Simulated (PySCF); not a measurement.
**C₆H₉N (SMILES [H]/N=C/C=C\C=C/C): density, localisation and related maps**

```xyz
16

C     2.4600    0.9474    1.0874
C     1.8657    0.5225   -0.2094
C     0.6165    0.1026   -0.4437
C    -0.4295   -0.0270    0.5347
C    -1.6888   -0.4482    0.3105
C    -2.2494   -0.8564   -0.9538
N    -3.4577   -1.2310   -1.0007
H     1.7544    0.8946    1.9096
H     2.8251    1.9713    1.0047
H     3.3179    0.3164    1.3212
H     2.5520    0.5700   -1.0461
H     0.3636   -0.1655   -1.4601
H    -0.1719    0.2418    1.5505
H    -2.3866   -0.5032    1.1345
H    -1.5876   -0.8206   -1.8288
H    -3.7911   -1.5057   -1.9219
```

Geometry: GFN2-xTB.

The calculation used PBE0/pcSseg-1, SCF density, gas phase, non-relativistic in PySCF.

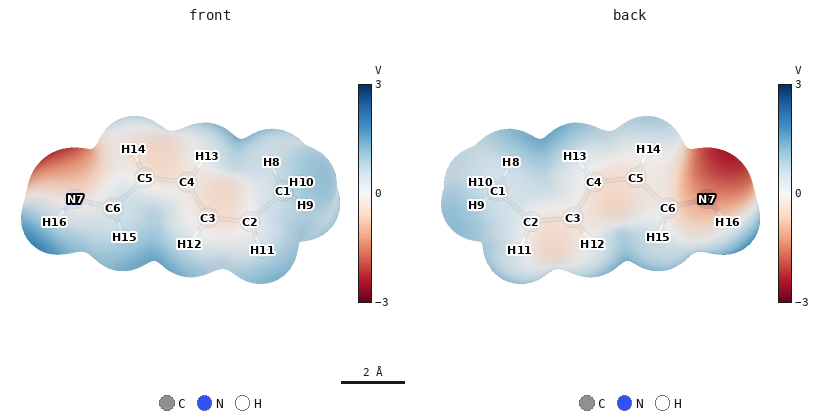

Figure 1. The molecular electrostatic potential painted on the density surface at 0.004 e/bohr³, seen from the front and from behind; the colour scale runs from red (negative) to blue (positive).

> Where is the surface potential most negative and most positive?

The most negative region (about −2.4 V, or −55 kcal/mol for a unit charge) lies over N7, the most positive (about +1.8 V, or +42 kcal/mol for a unit charge) over H16. N7 is a likely acceptor of a hydrogen bond.

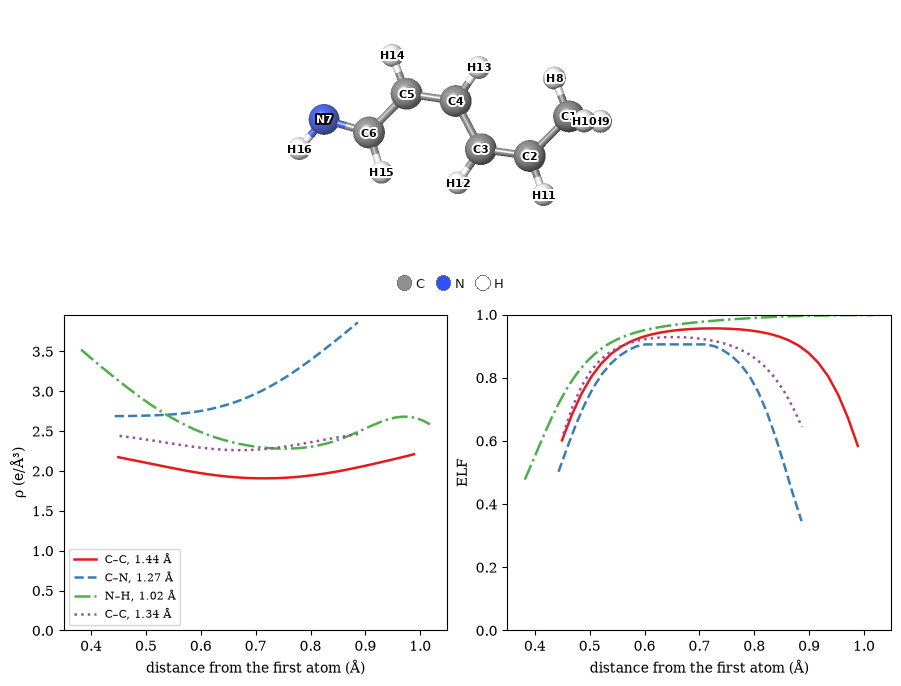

Figure 2. Total electron density and electron localisation function along straight lines between neighbouring atoms. The curves leave out the atomic cores. The structure is drawn too.

> What can be read from the curves?

C–C (1.44 Å): ρ at the midpoint is about 1.9 e/Å³; the ELF peaks at about 0.95 between the atoms; a covalent bond.
C–N (1.27 Å): ρ at the midpoint is about 2.8 e/Å³; the ELF peaks at about 0.90 between the atoms (a short, multiple covalent bond).
N–H (1.02 Å): ρ at the midpoint is about 2.8 e/Å³; the ELF climbs to about 1 towards the hydrogen, as it does in any bond to H; an ordinary covalent bond to hydrogen.
C–C (1.34 Å): ρ is about 2.3 e/Å³ halfway; the ELF peaks at about 0.95 between the atoms (a short, multiple covalent bond).

Cost: the PBE0/pcSseg-1 NMR shielding run behind this (16 atoms in its input) took 70 s (wall time) on one thread (processor not recorded).
